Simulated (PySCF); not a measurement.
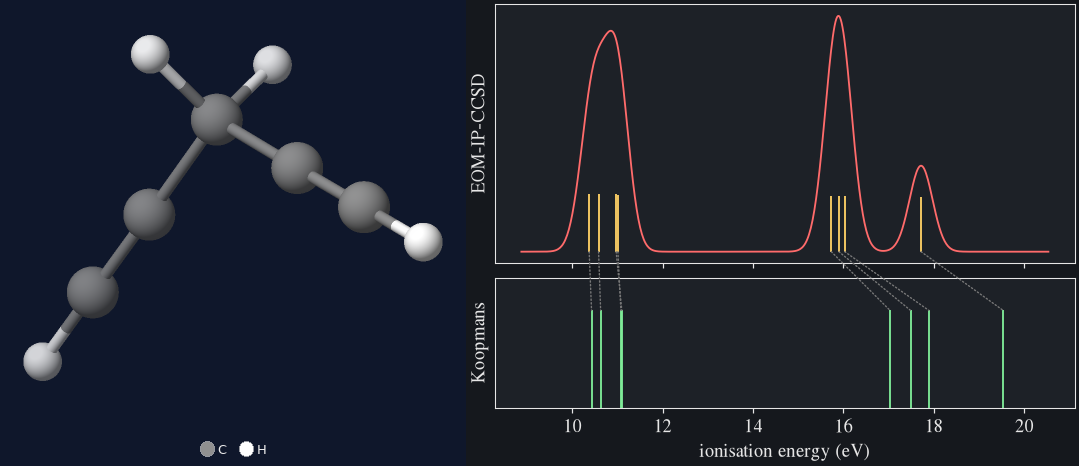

Valence photoelectron lines of C₅H₄ (1,4-pentadiyne), SMILES C#CCC#C: vertical EOM-IP-CCSD/aug-cc-pVDZ (frozen core, PySCF 2.14.0, at a PBE0-D3(BJ)/def2-SVP geometry (no frequency check); 8 lines, one for each of the 8 highest orbitals, so a line of a deeper orbital can be missing among them) above, Hartree-Fock orbital energies with the sign turned below, non-relativistic; dotted lines join each line to its leading orbital. Stick heights are one-hole weights (summed over degenerate lines), not cross-sections; Gaussian width 0.60 eV.

Do correlation and relaxation change the order of the lines?

Only among lines under 0.15 eV apart or orbitals under 0.1 eV apart: the order is HOMO, HOMO−1, HOMO−3, HOMO−2, HOMO−4, HOMO−5, HOMO−6, HOMO−7.

List the lines.

| hole | EOM-IP-CCSD (eV) | Koopmans (eV) | one-hole weight |
| --- | --- | --- | --- |
| HOMO | 10.38 | 10.43 | 0.97 |
| HOMO-1 | 10.58 | 10.63 | 0.96 |
| HOMO-3 | 10.97 | 11.10 | 0.96 |
| HOMO-2 | 11.01 | 11.08 | 0.96 |
| HOMO-4 | 15.73 | 17.03 | 0.94 |
| HOMO-5 | 15.90 | 17.49 | 0.94 |
| HOMO-6 | 16.03 | 17.89 | 0.94 |
| HOMO-7 | 17.72 | 19.54 | 0.92 |

Known limits of this run: small basis, so the lines can lie some tenths of an eV too low.

Cost: the PySCF run behind this (9 atoms in its input) needed 4.3 min of wall time on one thread of Arm Neoverse V1, with a peak memory of 2.7 GiB. The host was shared with other jobs.
